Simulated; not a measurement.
**A series of single points on Pt2HS4**

System: Pt2HS4 (slab, 14 atoms in the cell).
Method: DFT PBE+D3(BJ), scalar-relativistic, plane waves, PAW, PAW set soft_1, no spin polarisation.

The 9 runs differ only in the geometry, by a shift of atoms along one path in a fixed cell. The shift s is measured from run 5: H13 moves along the Cartesian direction (0.00, 0.00, 1.00), and H14 with it in fixed proportion.

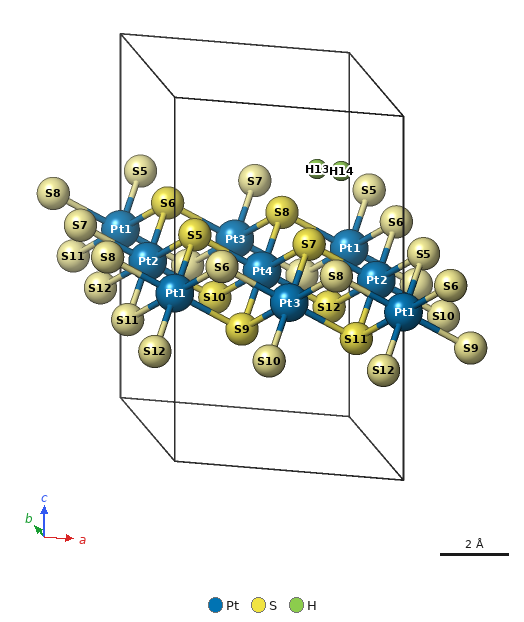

Figure 1. The structure of run 5 (ball-and-stick view of the cell of the calculation, with the vacuum cut short, seen slightly off an axis; neighbours outside the cell are drawn fainter; atoms are numbered from 1 in the order of the input). An atom can appear more than once, as a periodic image.

### Input of run 5
```yaml
crystal:
  lattice:
    - [7.0826088352, 0.0, 0.0]
    - [-3.5413044176, 6.1337191764, 0.0]
    - [0.0, 0.0, 20.4838788096]
  atoms:
    - { symbol: Pt, position: [0.0, 0.0, 0.2559056053] }
    - { symbol: Pt, position: [0.0, 0.5, 0.2559056053] }
    - { symbol: Pt, position: [0.5, 0.0, 0.2559056053] }
    - { symbol: Pt, position: [0.5, 0.5, 0.2559056053] }
    - { symbol: S, position: [0.1666666667, 0.3333333333, 0.3165356947] }
    - { symbol: S, position: [0.1666666667, 0.8333333333, 0.3165356947] }
    - { symbol: S, position: [0.6666666667, 0.3333333333, 0.3165356947] }
    - { symbol: S, position: [0.6666666667, 0.8333333333, 0.3165356947] }
    - { symbol: S, position: [0.3333333333, 0.1666666667, 0.1952755158] }
    - { symbol: S, position: [0.3333333333, 0.6666666667, 0.1952755158] }
    - { symbol: S, position: [0.8333333333, 0.1666666667, 0.1952755158] }
    - { symbol: S, position: [0.8333333333, 0.6666666667, 0.1952755158] }
    - { symbol: H, position: [0.7803867414, 0.6666666667, 0.4009923553] }
    - { symbol: H, position: [0.8862799253, 0.6666666667, 0.4009923553] }
basis:
  ecutwfc: 420
kpoints:
  mp_grid: { grid: [6, 6, 1] }
hamiltonian:
  xc: pbe
  pseudopotentials: { kind: paw, paw: { folder: soft_1 } }
  dispersion: d3bj
scf:
  occupations: { method: gaussian, width: 0.05 }
output:
  forces: true
  eigenvalues: true
efield:
  axis: 3
  dipole_correction: true
  ramp_width: 0.04
```

Command:
```bash
dft run input.yaml --threads 2 --pin off --max-ram 6144MiB --backend cpu --events-out ev --progress --plain --runs-dir out
```

Run 3 differs from it as follows:
```diff
-    - { symbol: H, position: [0.7803867414, 0.6666666667, 0.4009923553] }
-    - { symbol: H, position: [0.8862799253, 0.6666666667, 0.4009923553] }
+    - { symbol: H, position: [0.7803867414, 0.6666666667, 0.3697482728] }
+    - { symbol: H, position: [0.8862799253, 0.6666666667, 0.3697482728] }
```

### Results, with one run withheld

```csv
run,shift s of H13 (Å),"free energy per atom, from the lowest run given (meV)",gap on the mesh (eV),force along the path (eV/Å)
1,−1.2800,112.04,1.56,1.944
2,−0.9600,74.08,1.56,1.396
3,−0.6400,?,?,?
4,−0.3200,27.86,1.64,0.705
5,0.0000,14.51,1.69,0.468
6,0.3200,6.19,1.74,0.268
7,0.8700,0.46,1.79,0.053
8,1.2700,0.00,1.81,−0.010
9,1.8700,1.06,1.82,−0.030
```

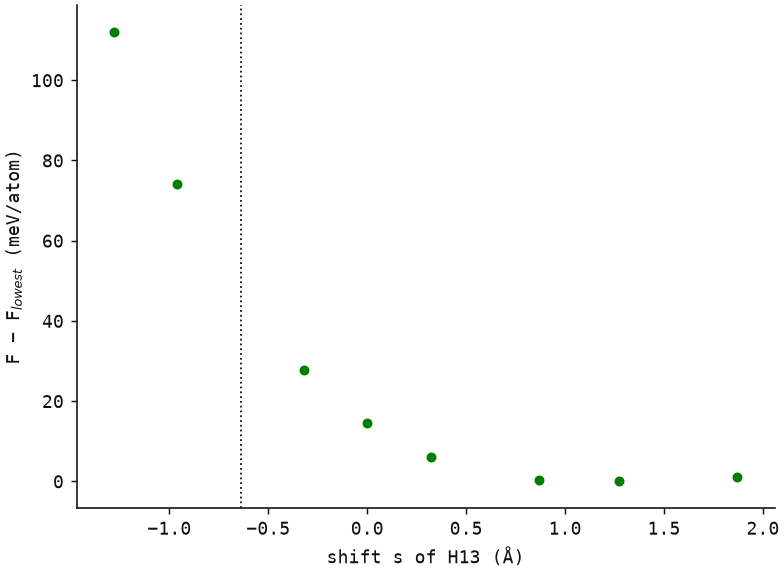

Figure 2. Free energy per atom of the runs given; the dotted line marks run 3.

Estimate the energy of run 3 from the others.

A cubic polynomial in the coordinate, fitted to the 8 runs given, misses them by at most 1.01 meV per atom. With x = s − 0.2213, it reads F = 8.0265 − 22.908 x + 21.399 x² − 6.1493 x³ (meV per atom). At run 3 it gives 47.56 meV per atom, and the run itself gives 47.10. The slope of the fit gives a force −dF/ds of 1.028 eV/Å along the path (summed over the atoms that move), and the printed forces give 0.991 eV/Å. The fit has its minimum at s = 1.0591 Å. The gap on the mesh lies between 1.56 eV (run 2) and 1.82 eV (run 9); run 3 has 1.59 eV. These are gaps of this functional on this mesh, which can miss the band edges; they aren't the measured gap.

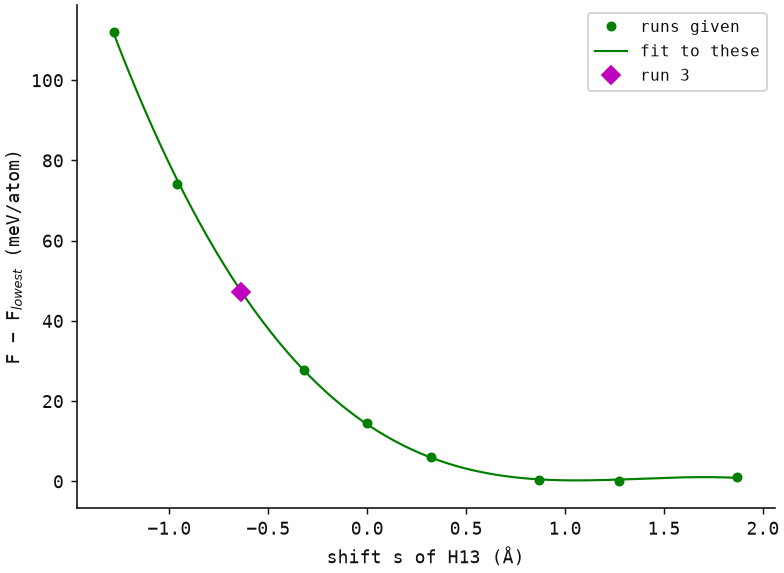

Figure 3. The fit and the withheld run.

### Output, shortened to warnings, some set-up lines, iterations and results (run 3)
```
Basis set: ecut = 420 eV, 17463 PW (Γ), exchange–correlation on 96×96×288 points (8 copies of the dense FFT grid, shifted against one another)
Symmetry: 2 space group operations
k-points: 13 of 36 (time reversal used)
[...]
SCF iter   1: F=—  HF=-57360.227893 eV  |F-HF|=—  |Δ(HF+E_count)|=         —  Δρ=5.38e-2  dr2=3.13e1  ethr=3.10e-3  p=0.000 e·Å  D=2.86e-6 V/Å  ΔV_dip=-0.00 eV  …
SCF iter   2: F=—  HF=-57356.661312 eV  |F-HF|=—  |Δ(HF+E_count)|=    3.57e0  Δρ=2.87e-2  dr2=1.26e1  ethr=3.10e-3  p=-0.038 e·Å  D=-7.78e-3 V/Å  ΔV_dip=0.16 eV  …
SCF iter   3: F=—  HF=-57354.317539 eV  |F-HF|=—  |Δ(HF+E_count)|=    2.34e0  Δρ=1.17e-2  dr2=5.74e-1  ethr=3.10e-3  p=0.018 e·Å  D=3.59e-3 V/Å  ΔV_dip=-0.07 eV  …
SCF iter   4: F=—  HF=-57354.400392 eV  |F-HF|=—  |Δ(HF+E_count)|=   8.29e-2  Δρ=5.59e-3  dr2=1.89e0  ethr=4.71e-4  p=-0.099 e·Å  D=-2.01e-2 V/Å  ΔV_dip=0.41 eV  …
SCF iter   5: F=—  HF=-57354.207983 eV  |F-HF|=—  |Δ(HF+E_count)|=   1.92e-1  Δρ=1.16e-3  dr2=1.28e-2  ethr=4.71e-4  p=0.040 e·Å  D=8.17e-3 V/Å  ΔV_dip=-0.17 eV  …
SCF iter   6: F=—  HF=-57354.208223 eV  |F-HF|=—  |Δ(HF+E_count)|=   2.41e-4  Δρ=4.20e-4  dr2=3.40e-3  ethr=1.05e-5  p=0.052 e·Å  D=1.06e-2 V/Å  ΔV_dip=-0.22 eV  …
SCF iter   7: F=—  HF=-57354.208252 eV  |F-HF|=—  |Δ(HF+E_count)|=   2.83e-5  Δρ=1.96e-4  dr2=8.87e-4  ethr=2.78e-6  p=0.054 e·Å  D=1.11e-2 V/Å  ΔV_dip=-0.23 eV  …
SCF iter   8: F=—  HF=-57354.208197 eV  |F-HF|=—  |Δ(HF+E_count)|=   5.45e-5  Δρ=9.95e-5  dr2=1.39e-4  ethr=7.27e-7  p=0.054 e·Å  D=1.11e-2 V/Å  ΔV_dip=-0.23 eV  …
SCF iter   9: F=—  HF=-57354.208215 eV  |F-HF|=—  |Δ(HF+E_count)|=   1.82e-5  Δρ=2.90e-5  dr2=9.52e-6  ethr=1.14e-7  p=0.055 e·Å  D=1.12e-2 V/Å  ΔV_dip=-0.23 eV  …
SCF iter  10: F=—  HF=-57354.208587 eV  |F-HF|=—  |Δ(HF+E_count)|=   3.72e-4  Δρ=2.13e-5  dr2=7.69e-6  ethr=7.80e-9  p=0.055 e·Å  D=1.12e-2 V/Å  ΔV_dip=-0.23 eV  …
SCF iter  11: F=—  HF=-57354.208587 eV  |F-HF|=—  |Δ(HF+E_count)|=   7.41e-7  Δρ=4.64e-6  dr2=1.88e-7  ethr=6.30e-9  p=0.055 e·Å  D=1.12e-2 V/Å  ΔV_dip=-0.23 eV  …
SCF iter  12: F=-57354.208587 eV  HF=-57354.208587 eV  |F-HF|=3.04e-8  |Δ(HF+E_count)|=   1.37e-7  Δρ=1.77e-6  dr2=6.92e-8  ethr=8.20e-11  p=0.055 e·Å  D=1.12e-2 V/Å  …
SCF 1 converged in 12 iterations: F = -57354.208587 eV  dr2 = 6.92e-8
SCF converged after 12 iterations
Free energy (F): -57354.208587 eV
Harris-Foulkes:  -57354.208587 eV  (|F-HF|=3.04e-8)
Internal energy: -57354.208587 eV  (E = F + TS)
E sigma→0 (E₀):  -57354.208587 eV
Fermi energy:    -1.188386 eV
Dipole field:    D = 0.011292 V/Å  (p = 0.055531 e·Å, saw-weighted, corrected)
Work function:   Φ+ = 5.1581 eV   Φ− = 5.3894 eV
Levels:          The Fermi level and band energies are counted from a zero that moves with the ramp; work functions are not
--- Per-component energies (eV) ---
  E_band       = -2745.652810
  E_kinetic    = 3252.026782
  E_local      = -83633.043729  (includes V_loc(G=0)·N_el)
  E_nonlocal   = 1088.900243
  E_hartree    = 39830.357998
  E_xc         = -1656.318715
  E_vxc        = -1767.510567  (∫ρ·V_xc dr)
  E_paw        = -42802.998360  (= ΣΔE_a)
  E_vpaw       = -1347.425651  (= ΣTr[D̂ρ^β])
  E_aug_tail   = 0.002396  (compensation charges beyond the density's cutoff)
  E_efield     = 0.000314  (sawtooth field / dipole correction)
  E_vefield    = 0.698760  (∫n·V_field dr)
  E_ewald      = 26570.349853
  E_disp       = -3.485367  (pairwise vdW)
  E_smearing   = -0.000000  (= −TS)
  E_closure    = -0.000000  (closes the sum)
  Σ components = -57354.208587   (vs F -57354.208587, Δ=0.00e0)
--- Forces (eV/Å), atoms counted from 1 ---
  atom   1  Pt    -0.00000000    -0.06839810     0.13109912
  atom   2  Pt    -0.02776729     0.00054691     0.05195639
  atom   3  Pt     0.00000000     0.04307154    -0.10673921
  atom   4  Pt     0.02776729     0.00054691     0.05195639
  atom   5  S     -0.00000000     0.00278679    -0.00526299
  atom   6  S      0.60390829     0.37030302    -0.33224558
  atom   7  S     -0.00000000    -0.74518225    -0.30382118
  atom   8  S     -0.60390829     0.37030302    -0.33224558
  atom   9  S     -0.08549234     0.05502193    -0.03608296
  atom  10  S      0.00000000    -0.12041534    -0.06624393
  atom  11  S      0.08549234     0.05502193    -0.03608296
  atom  12  S      0.00000000    -0.00301106    -0.00707770
  atom  13  H     -0.45963655     0.01970264     0.49543709
  atom  14  H      0.45963655     0.01970264     0.49543709
  max |Σ_I F_I| component: 8.40e-5 eV/Å
```

Notes: Spin–orbit coupling is left out, which matters for Pt.

Run times: 9 timed runs behind this (PBE+D3(BJ) single point; inputs of 14 atoms) took 38 to 44 s of wall time each (median 42 s), on 2 threads of Intel Xeon Platinum 8488C (Sapphire Rapids). The hosts were shared, so the times are rough. The program was a development build.
